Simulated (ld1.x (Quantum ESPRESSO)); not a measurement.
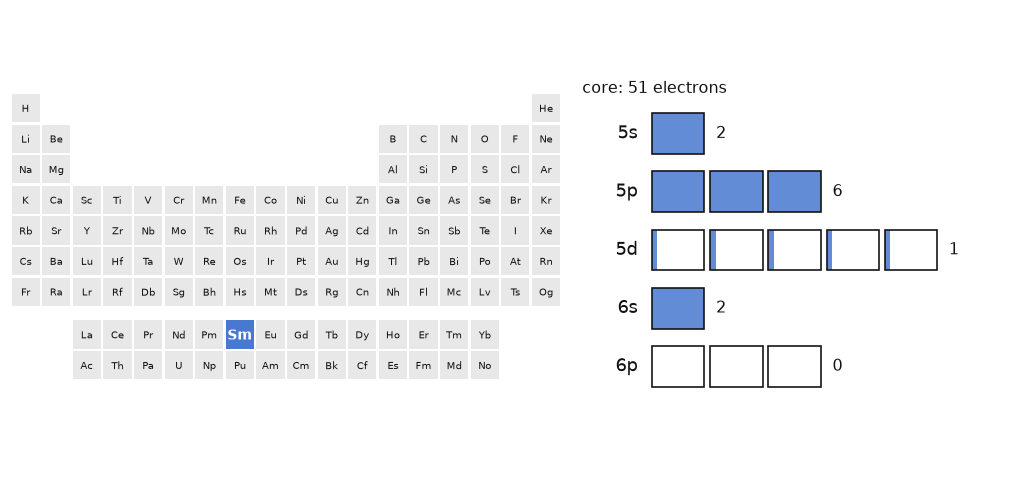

Left, the place of samarium in the periodic table; right, the valence shells of the reference configuration: a box for each of the 2l + 1 orbitals, shaded by the share of the shell that is filled, with the electron count at the right.

**Pseudopotential generation for Sm (part 1 of 2)**

Samarium (Sm, Z = 62), core [Kr] 4d10 4f5, reference valence 5s2 5p6 5d1 6s2 6p0, valence charge 11. Computed at this level: PAW potential, PBEsol, scalar-relativistic, made with ld1.x (Quantum ESPRESSO) 7.5.

## Input
```
 &input
   title='Sm', zed=62., rel=1, dft='PBESOL', iswitch=3,
   config='[Xe] 4f5 5d1 6s2 6p0',
   nld=3, rlderiv=2.75, eminld=-5.0, emaxld=5.0, deld=0.02
 /
 &inputp
   pseudotype=3, lpaw=.true., tm=.true., lloc=-1, rcloc=1.60,
   nlcc=.true., new_core_ps=.true., rcore=2.20,
   which_augfun='BESSEL', rmatch_augfun=1.65,
   file_pseudopw='Sm.UPF', file_wfcaegen='ae.wfc', file_wfcncgen='nc.wfc', file_beta='beta', file_chi='chi', file_wfcusgen='us.wfc'
 /
6
5S  1  0   2.00   0.00  1.90  2.15  0.0
6S  2  0   2.00   0.00  1.90  2.15  0.0
5P  2  1   6.00   0.00  2.10  2.55  0.0
6P  3  1   0.00   0.00  2.10  2.55  0.0
5D  3  2   1.00   0.00  1.50  2.10  0.0
5D  3  2   0.00  -0.18  1.50  2.10  0.0
 &test
   configts(1)='5s2 5p6 5d1 6s2 6p0'
 /
```

## Input of the test run
```
 &input
   title='Sm', zed=62., rel=1, dft='PBESOL', iswitch=2,
   config='[Xe] 4f5 5d1 6s2 6p0'
 /
 &test
   file_pseudo='Sm.UPF', nconf=8,
   configts(1)='5s2 5p6 5d1 6s2 6p0',
   configts(2)='5s2 5p6 5d1 6s1 6p0',
   configts(3)='5s2 5p6 5d1 6s0 6p0',
   configts(4)='5s2 5p6 5d0 6s0 6p0',
   configts(5)='5s2 5p6 5d1 6s1.5 6p0',
   configts(6)='5s2 5p6 5d0 6s2 6p1',
   configts(7)='5s1 5p6 5d1 6s2 6p0',
   configts(8)='5s2 5p6 5d2 6s0 6p0'
 /
```

Hardware: 1 CPU thread, shared host.

Command:
```bash
ld1.x < Sm.in > Sm.out
```

## Log
```
     Program LD1 v.7.5
     --------------------------- All-electron run ----------------------------

     Sm
     scalar relativistic calculation

     atomic number is 62.00
     dft =PBESOL   lsd =0 sic =0 latt =0  beta=0.20 tr2=1.0E-14
     Exchange-correlation= PBESOL
                           (   1   4  10   8   0   0   0)
     mesh =1259 r(mesh) =  99.27220 a.u. xmin = -7.00 dx = 0.01250
     1 Ry =  13.60569312 eV, c = 137.03599908

     n l     nl                  e(Ry)          e(Ha)          e(eV)
     1 0     1S 1( 2.00)     -3429.9126     -1714.9563    -46666.3387
     2 0     2S 1( 2.00)      -560.9194      -280.4597     -7631.6973
     2 1     2P 1( 6.00)      -500.4552      -250.2276     -6809.0402
     3 0     3S 1( 2.00)      -123.3242       -61.6621     -1677.9112
     3 1     3P 1( 6.00)      -104.4265       -52.2132     -1420.7947
     4 0     4S 1( 2.00)       -24.8981       -12.4491      -338.7562
     4 1     4P 1( 6.00)       -18.6764        -9.3382      -254.1057
     3 2     3D 1(10.00)       -78.8306       -39.4153     -1072.5451
     5 0     5S 1( 2.00)        -3.4353        -1.7177       -46.7401
     5 1     5P 1( 6.00)        -1.9112        -0.9556       -26.0037
     4 2     4D 1(10.00)        -9.9470        -4.9735      -135.3354
     4 3     4F 1( 5.00)        -0.5878        -0.2939        -7.9979
     5 2     5D 1( 1.00)        -0.2029        -0.1015        -2.7610
     6 0     6S 1( 2.00)        -0.2954        -0.1477        -4.0185
     6 1     6P 1( 0.00)        -0.0970        -0.0485        -1.3195

     final scf error:  5.1E-15 reached in  31 iterations

     Etot =  -20846.855381 Ry,  -10423.427690 Ha, -283635.916892 eV

     Ekin =   22284.261927 Ry,   11142.130964 Ha,  303192.829258 eV
     Encl =  -50732.358812 Ry,  -25366.179406 Ha, -690248.905397 eV
     Eh   =    8063.664800 Ry,    4031.832400 Ha,  109711.748718 eV
     Exc  =    -462.423297 Ry,    -231.211648 Ha,   -6291.589471 eV

     normalization and overlap integrals

     s(1S/1S) =  1.000000  <r> =   0.0227  <r2> =    0.0007  r(max) =   0.0144
     s(2S/2S) =  1.000000  <r> =   0.0970  <r2> =    0.0111  r(max) =   0.0819
     s(2P/2P) =  1.000000  <r> =   0.0855  <r2> =    0.0089  r(max) =   0.0662
     s(3S/3S) =  1.000000  <r> =   0.2551  <r2> =    0.0743  r(max) =   0.2341
     s(3P/3P) =  1.000000  <r> =   0.2534  <r2> =    0.0744  r(max) =   0.2283
     s(4S/4S) =  1.000000  <r> =   0.5785  <r2> =    0.3776  r(max) =   0.5408
     s(4P/4P) =  1.000000  <r> =   0.6121  <r2> =    0.4260  r(max) =   0.5615
     s(3D/3D) =  1.000000  <r> =   0.2311  <r2> =    0.0628  r(max) =   0.1869
     s(5S/5S) =  1.000000  <r> =   1.3867  <r2> =    2.1625  r(max) =   1.2497
     s(5P/5P) =  1.000000  <r> =   1.6187  <r2> =    2.9765  r(max) =   1.4160
     s(4D/4D) =  1.000000  <r> =   0.6677  <r2> =    0.5171  r(max) =   0.5830
     s(4F/4F) =  1.000000  <r> =   0.9248  <r2> =    1.1278  r(max) =   0.6052
     s(5D/5D) =  1.000000  <r> =   2.8534  <r2> =    9.9998  r(max) =   2.0095
     s(6S/6S) =  1.000000  <r> =   4.0788  <r2> =   18.8720  r(max) =   3.4829
     s(6P/6P) =  1.000000  <r> =   5.6568  <r2> =   36.8990  r(max) =   4.6430

     ------------------------ End of All-electron run ------------------------

     --------------------- Generating PAW atomic setup --------------------

      Generating local potential from pseudized AE potential:
      Matching radius rcloc =   1.6000

      Local pseudo, rcloc= 1.605 Estimated cut-off energy=     9.67 Ry

      Computing core charge for nlcc:

       r > 2.22 : true rho core
      Core charge pseudized with two Bessel functions
      Integrated core pseudo-charge :   1.65
      Wfc-us  5S rcutus= 2.166  Estimated cut-off energy=    11.70 Ry
      Wfc-us  6S rcutus= 2.166  Estimated cut-off energy=    23.37 Ry
      Wfc-us  5P rcutus= 2.580  Estimated cut-off energy=    12.87 Ry
      Wfc-us  6P rcutus= 2.580  Estimated cut-off energy=    23.79 Ry
      Wfc-us  5D rcutus= 2.112  Estimated cut-off energy=    24.96 Ry
      Wfc-us  5D rcutus= 2.112  Estimated cut-off energy=    25.00 Ry

     Required augmentation: BESSEL   radius:    1.650000
     Suggested rho cutoff for augmentation:  35.78 Ry

     Estimated PAW energy = -519.970264 Ryd

     The PAW screened D coefficients
    11.30681     5.01366     0.00000     0.00000     0.00000     0.00000
     5.01366     2.16730     0.00000     0.00000     0.00000     0.00000
     0.00000     0.00000     1.12573     1.23344     0.00000     0.00000
     0.00000     0.00000     1.23344     0.68136     0.00000     0.00000
     0.00000     0.00000     0.00000     0.00000     0.36496     0.31523
     0.00000     0.00000     0.00000     0.00000     0.31523     0.27227

     The PAW descreened D coefficients (US)
     2.77449     0.80093     0.00000     0.00000     0.00000     0.00000
     0.80093     0.15743     0.00000     0.00000     0.00000     0.00000
     0.00000     0.00000     3.04683    -0.63260     0.00000     0.00000
     0.00000     0.00000    -0.63260    -0.87710     0.00000     0.00000
     0.00000     0.00000     0.00000     0.00000     0.10039     0.08750
     0.00000     0.00000     0.00000     0.00000     0.08750     0.07627

     ------------------- End of pseudopotential generation -------------------

     --------------------------- All-electron run ----------------------------

     Sm
     scalar relativistic calculation

     atomic number is 62.00
     dft = SLA  PW   PSX  PSC   lsd =0 sic =0 latt =0  beta=0.20 tr2=1.0E-14
     Exchange-correlation=  SLA  PW   PSX  PSC
                           (   1   4  10   8   0   0   0)
     mesh =1259 r(mesh) =  99.27220 a.u. xmin = -7.00 dx = 0.01250
     1 Ry =  13.60569312 eV, c = 137.03599908

     n l     nl                  e(Ry)          e(Ha)          e(eV)
     1 0     1S 1( 2.00)     -3429.9126     -1714.9563    -46666.3387
     2 0     2S 1( 2.00)      -560.9194      -280.4597     -7631.6973
     2 1     2P 1( 6.00)      -500.4552      -250.2276     -6809.0402
     3 0     3S 1( 2.00)      -123.3242       -61.6621     -1677.9112
     3 1     3P 1( 6.00)      -104.4265       -52.2132     -1420.7947
     4 0     4S 1( 2.00)       -24.8981       -12.4491      -338.7562
     4 1     4P 1( 6.00)       -18.6764        -9.3382      -254.1057
     3 2     3D 1(10.00)       -78.8306       -39.4153     -1072.5451
     5 0     5S 1( 2.00)        -3.4353        -1.7177       -46.7401
     5 1     5P 1( 6.00)        -1.9112        -0.9556       -26.0037
     4 2     4D 1(10.00)        -9.9470        -4.9735      -135.3354
     4 3     4F 1( 5.00)        -0.5878        -0.2939        -7.9979
     5 2     5D 1( 1.00)        -0.2029        -0.1015        -2.7610
     6 0     6S 1( 2.00)        -0.2954        -0.1477        -4.0185
     6 1     6P 1( 0.00)        -0.0970        -0.0485        -1.3195

     final scf error:  5.1E-15 reached in  31 iterations

     Etot =  -20846.855381 Ry,  -10423.427690 Ha, -283635.916892 eV

     Ekin =   22284.261927 Ry,   11142.130964 Ha,  303192.829258 eV
     Encl =  -50732.358812 Ry,  -25366.179406 Ha, -690248.905397 eV
     Eh   =    8063.664800 Ry,    4031.832400 Ha,  109711.748718 eV
     Exc  =    -462.423297 Ry,    -231.211648 Ha,   -6291.589471 eV

     normalization and overlap integrals

     s(1S/1S) =  1.000000  <r> =   0.0227  <r2> =    0.0007  r(max) =   0.0144
     s(2S/2S) =  1.000000  <r> =   0.0970  <r2> =    0.0111  r(max) =   0.0819
     s(2P/2P) =  1.000000  <r> =   0.0855  <r2> =    0.0089  r(max) =   0.0662
     s(3S/3S) =  1.000000  <r> =   0.2551  <r2> =    0.0743  r(max) =   0.2341
     s(3P/3P) =  1.000000  <r> =   0.2534  <r2> =    0.0744  r(max) =   0.2283
     s(4S/4S) =  1.000000  <r> =   0.5785  <r2> =    0.3776  r(max) =   0.5408
     s(4P/4P) =  1.000000  <r> =   0.6121  <r2> =    0.4260  r(max) =   0.5615
     s(3D/3D) =  1.000000  <r> =   0.2311  <r2> =    0.0628  r(max) =   0.1869
     s(5S/5S) =  1.000000  <r> =   1.3867  <r2> =    2.1625  r(max) =   1.2497
     s(5P/5P) =  1.000000  <r> =   1.6187  <r2> =    2.9765  r(max) =   1.4160
     s(4D/4D) =  1.000000  <r> =   0.6677  <r2> =    0.5171  r(max) =   0.5830
     s(4F/4F) =  1.000000  <r> =   0.9248  <r2> =    1.1278  r(max) =   0.6052
     s(5D/5D) =  1.000000  <r> =   2.8534  <r2> =    9.9998  r(max) =   2.0095
     s(6S/6S) =  1.000000  <r> =   4.0788  <r2> =   18.8720  r(max) =   3.4829
     s(6P/6P) =  1.000000  <r> =   5.6568  <r2> =   36.8990  r(max) =   4.6430

     ------------------------ End of All-electron run ------------------------

     Computing logarithmic derivative in   2.76388
     Message from routine run_pseudo:
     Warning: convergence not achieved
     Computing logarithmic derivative in   2.76388
     Computing the partial wave expansion
     R is outside the sphere for l=    0 j= 0.00
     R is outside the sphere for l=    0 j= 0.00
     R is outside the sphere for l=    1 j= 0.00
     R is outside the sphere for l=    1 j= 0.00
     R is outside the sphere for l=    2 j= 0.00
     R is outside the sphere for l=    2 j= 0.00

     ---------------------- Testing the pseudopotential ----------------------

     Sm
     scalar relativistic calculation

     atomic number is 62.00   valence charge is 11.00
     dft = SLA  PW   PSX  PSC   lsd =0 sic =0 latt =0  beta=0.20 tr2=1.0E-14
     mesh =1259 r(mesh) =  99.27220 xmin = -7.00 dx = 0.01250

     n l     nl             e AE (Ry)        e PS (Ry)    De AE-PS (Ry)
     1 0     5S   1( 2.00)       -3.43534       -3.43525       -0.00009
     2 1     5P   1( 6.00)       -1.91123       -1.91117       -0.00006
     3 2     5D   1( 1.00)       -0.20293       -0.20291       -0.00002
     2 0     6S   1( 2.00)       -0.29536       -0.29535       -0.00001
     3 1     6P   1( 0.00)       -0.09698       -0.09698        0.00000

     eps = 5.7E-12  iter =201

     Etot =  -20846.855381 Ry,  -10423.427690 Ha, -283635.916892 eV
     Etotps =  -519.970256 Ry,    -259.985128 Ha,   -7074.555742 eV

     Ekin =     133.404257 Ry,      66.702128 Ha,    1815.057381 eV
     Encl =    -245.396238 Ry,    -122.698119 Ha,   -3338.785910 eV
     Ehrt =      54.445307 Ry,      27.222654 Ha,     740.766142 eV
     Ecxc =    -462.423582 Ry,    -231.211791 Ha,   -6291.593355 eV
     (Ecc =      -1.068799 Ry,      -0.534400 Ha,     -14.541758 eV)

     ---------------------- End of pseudopotential test ----------------------
```

## Output of the test run (extracts)
```
     ---------------------- Testing the pseudopotential ----------------------

     Sm
     scalar relativistic calculation

     atomic number is 62.00   valence charge is 11.00
     dft =SLA  PW   PSX  PSC   lsd =0 sic =0 latt =0  beta=0.20 tr2=1.0E-14
     mesh =1259 r(mesh) =  99.27220 xmin = -7.00 dx = 0.01250

     n l     nl             e AE (Ry)        e PS (Ry)    De AE-PS (Ry)
     1 0     5S   1( 2.00)       -3.43534       -3.43525       -0.00009
     2 1     5P   1( 6.00)       -1.91123       -1.91117       -0.00006
     3 2     5D   1( 1.00)       -0.20293       -0.20291       -0.00002
     2 0     6S   1( 2.00)       -0.29536       -0.29535       -0.00001
     3 1     6P   1( 0.00)       -0.09698       -0.09698        0.00000

     eps = 2.2E-11  iter =201

     Etot =  -20846.855381 Ry,  -10423.427690 Ha, -283635.916890 eV
     Etotps =  -519.970256 Ry,    -259.985128 Ha,   -7074.555742 eV

     Ekin =     133.404257 Ry,      66.702128 Ha,    1815.057381 eV
     Encl =    -245.396238 Ry,    -122.698119 Ha,   -3338.785910 eV
     Ehrt =      54.445307 Ry,      27.222654 Ha,     740.766142 eV
     Ecxc =    -462.423582 Ry,    -231.211791 Ha,   -6291.593355 eV
     (Ecc =      -1.068799 Ry,      -0.534400 Ha,     -14.541758 eV)

     ---------------------- End of pseudopotential test ----------------------

     ---------------------- Testing the pseudopotential ----------------------

     Sm
     scalar relativistic calculation

     atomic number is 62.00   valence charge is 11.00
     dft =SLA  PW   PSX  PSC   lsd =0 sic =0 latt =0  beta=0.20 tr2=1.0E-14
     mesh =1259 r(mesh) =  99.27220 xmin = -7.00 dx = 0.01250

     n l     nl             e AE (Ry)        e PS (Ry)    De AE-PS (Ry)
     1 0     5S   1( 2.00)       -3.89305       -3.89534        0.00229
     2 1     5P   1( 6.00)       -2.36811       -2.36985        0.00174
     3 2     5D   1( 1.00)       -0.62745       -0.62827        0.00083
     2 0     6S   1( 1.00)       -0.66451       -0.66497        0.00046
     3 1     6P   1( 0.00)       -0.41343       -0.41367        0.00025

     eps = 9.5E-12  iter =201

     Etot =  -20846.378818 Ry,  -10423.189409 Ha, -283629.432920 eV
     Etotps =  -519.493414 Ry,    -259.746707 Ha,   -7068.067966 eV
     dEtot_ae =       0.476563 Ry
     dEtot_ps =       0.476843 Ry,   Delta E=      -0.000280 Ry

     Ekin =     132.830480 Ry,      66.415240 Ha,    1807.250746 eV
     Encl =    -239.908060 Ry,    -119.954030 Ha,   -3264.115447 eV
     Ehrt =      49.705080 Ry,      24.852540 Ha,     676.272058 eV
     Ecxc =    -462.120913 Ry,    -231.060456 Ha,   -6287.475324 eV
     (Ecc =      -1.068799 Ry,      -0.534400 Ha,     -14.541758 eV)

     ---------------------- End of pseudopotential test ----------------------

     ---------------------- Testing the pseudopotential ----------------------

     Sm
     scalar relativistic calculation

     atomic number is 62.00   valence charge is 11.00
     dft =SLA  PW   PSX  PSC   lsd =0 sic =0 latt =0  beta=0.20 tr2=1.0E-14
     mesh =1259 r(mesh) =  99.27220 xmin = -7.00 dx = 0.01250

     n l     nl             e AE (Ry)        e PS (Ry)    De AE-PS (Ry)
     1 0     5S   1( 2.00)       -4.42556       -4.43249        0.00693  !
     2 1     5P   1( 6.00)       -2.89696       -2.90247        0.00551  !
     3 2     5D   1( 1.00)       -1.11000       -1.11311        0.00311
     2 0     6S   1( 0.00)       -1.06348       -1.06525        0.00177
     3 1     6P   1( 0.00)       -0.76058       -0.76219        0.00161

     eps = 1.9E-11  iter =201

     Etot =  -20845.517550 Ry,  -10422.758775 Ha, -283617.714775 eV
     Etotps =  -518.630868 Ry,    -259.315434 Ha,   -7056.332436 eV
     dEtot_ae =       1.337831 Ry
     dEtot_ps =       1.339388 Ry,   Delta E=      -0.001557 Ry

     Ekin =     131.802229 Ry,      65.901114 Ha,    1793.260680 eV
     Encl =    -233.295305 Ry,    -116.647652 Ha,   -3174.144323 eV
     Ehrt =      44.662923 Ry,      22.331461 Ha,     607.670019 eV
     Ecxc =    -461.800715 Ry,    -230.900358 Ha,   -6283.118813 eV
     (Ecc =      -1.068799 Ry,      -0.534400 Ha,     -14.541758 eV)

     ---------------------- End of pseudopotential test ----------------------

     ---------------------- Testing the pseudopotential ----------------------

     Sm
     scalar relativistic calculation

     atomic number is 62.00   valence charge is 11.00
     dft =SLA  PW   PSX  PSC   lsd =0 sic =0 latt =0  beta=0.20 tr2=1.0E-14
     mesh =1259 r(mesh) =  99.27220 xmin = -7.00 dx = 0.01250

     n l     nl             e AE (Ry)        e PS (Ry)    De AE-PS (Ry)
     1 0     5S   1( 2.00)       -5.22810       -5.25016        0.02206  !
     2 1     5P   1( 6.00)       -3.67708       -3.69587        0.01879  !
     3 2     5D   1( 0.00)       -1.79381       -1.80577        0.01196  !
     2 0     6S   1( 0.00)       -1.59950       -1.60762        0.00812  !
     3 1     6P   1( 0.00)       -1.22444       -1.23712        0.01268  !

     eps = 1.7E-12  iter =201

     Etot =  -20844.072443 Ry,  -10422.036221 Ha, -283598.053092 eV
     Etotps =  -517.178534 Ry,    -258.589267 Ha,   -7036.572424 eV
     dEtot_ae =       2.782938 Ry
     dEtot_ps =       2.791722 Ry,   Delta E=      -0.008785 Ry

     Ekin =     130.227146 Ry,      65.113573 Ha,    1771.830581 eV
     Encl =    -224.044430 Ry,    -112.022215 Ha,   -3048.279764 eV
     Ehrt =      37.736097 Ry,      18.868049 Ha,     513.425762 eV
     Ecxc =    -461.097347 Ry,    -230.548673 Ha,   -6273.549003 eV
     (Ecc =      -1.068799 Ry,      -0.534400 Ha,     -14.541758 eV)

     ---------------------- End of pseudopotential test ----------------------

     ---------------------- Testing the pseudopotential ----------------------

     Sm
     scalar relativistic calculation

     atomic number is 62.00   valence charge is 11.00
     dft =SLA  PW   PSX  PSC   lsd =0 sic =0 latt =0  beta=0.20 tr2=1.0E-14
     mesh =1259 r(mesh) =  99.27220 xmin = -7.00 dx = 0.01250

     n l     nl             e AE (Ry)        e PS (Ry)    De AE-PS (Ry)
     1 0     5S   1( 2.00)       -3.65365       -3.65446        0.00080
     2 1     5P   1( 6.00)       -2.12939       -2.12999        0.00059
     3 2     5D   1( 1.00)       -0.40672       -0.40697        0.00026
     2 0     6S   1( 1.50)       -0.47506       -0.47519        0.00013
     3 1     6P   1( 0.00)       -0.24976       -0.24980        0.00005

     eps = 1.0E-11  iter =201

     Etot =  -20846.663318 Ry,  -10423.331659 Ha, -283633.303745 eV
     Etotps =  -519.778124 Ry,    -259.889062 Ha,   -7071.941648 eV
     dEtot_ae =       0.192063 Ry
     dEtot_ps =       0.192132 Ry,   Delta E=      -0.000070 Ry

     Ekin =     133.173748 Ry,      66.586874 Ha,    1811.921143 eV
     Encl =    -242.805888 Ry,    -121.402944 Ha,   -3303.542403 eV
     Ehrt =      52.131365 Ry,      26.065683 Ha,     709.283360 eV
     Ecxc =    -462.277349 Ry,    -231.138674 Ha,   -6289.603746 eV
     (Ecc =      -1.068799 Ry,      -0.534400 Ha,     -14.541758 eV)

     ---------------------- End of pseudopotential test ----------------------

     ---------------------- Testing the pseudopotential ----------------------

     Sm
     scalar relativistic calculation

     atomic number is 62.00   valence charge is 11.00
     dft =SLA  PW   PSX  PSC   lsd =0 sic =0 latt =0  beta=0.20 tr2=1.0E-14
     mesh =1259 r(mesh) =  99.27220 xmin = -7.00 dx = 0.01250

     n l     nl             e AE (Ry)        e PS (Ry)    De AE-PS (Ry)
     1 0     5S   1( 2.00)       -3.67016       -3.67753        0.00737  !
     2 1     5P   1( 6.00)       -2.13342       -2.13947        0.00605  !
     3 2     5D   1( 0.00)       -0.35905       -0.36147        0.00242
     2 0     6S   1( 2.00)       -0.39023       -0.39079        0.00057
     3 1     6P   1( 1.00)       -0.16068       -0.16077        0.00010

     eps = 2.0E-12  iter =201

     Etot =  -20846.704652 Ry,  -10423.352326 Ha, -283633.866127 eV
     Etotps =  -519.818587 Ry,    -259.909294 Ha,   -7072.492179 eV
     dEtot_ae =       0.150728 Ry
     dEtot_ps =       0.151669 Ry,   Delta E=      -0.000941 Ry

     Ekin =     133.296109 Ry,      66.648054 Ha,    1813.585950 eV
     Encl =    -243.174486 Ry,    -121.587243 Ha,   -3308.557425 eV
     Ehrt =      52.207778 Ry,      26.103889 Ha,     710.323000 eV
     Ecxc =    -462.147988 Ry,    -231.073994 Ha,   -6287.843704 eV
     (Ecc =      -1.068799 Ry,      -0.534400 Ha,     -14.541758 eV)

     ---------------------- End of pseudopotential test ----------------------
```

(Continued in part 2.) Outcome of the run: generated, but the overlap operator is not positive, so unusable.

The calculation behind this took 6.8 s of wall time on one thread (processor not recorded).
